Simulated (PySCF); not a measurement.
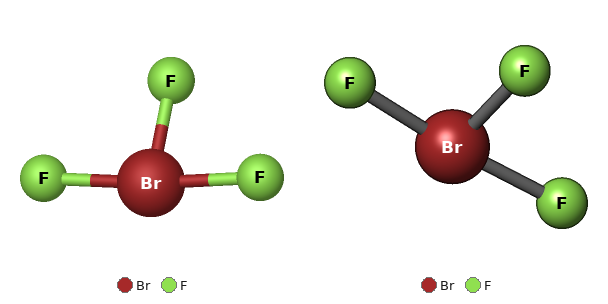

Both panels show the same species.

The geometry was computed by an optimisation with PBE/def2-TZVP.

What is the molecular formula?

Answer. BrF₃, 4 atoms: 1 bromine and 3 fluorine.

How many bonds of each kind are drawn?

Answer. 3 Br–F. Sticks follow a distance rule.

What is the point group of this geometry?

Answer. C2v.

How many sets of symmetry-equivalent atoms are there?

Answer. 3: 1 Br, 2 F, 1 F.

Timing: the calculation behind this (4 atoms in its input) took 26 s on 4 threads (processor not recorded).
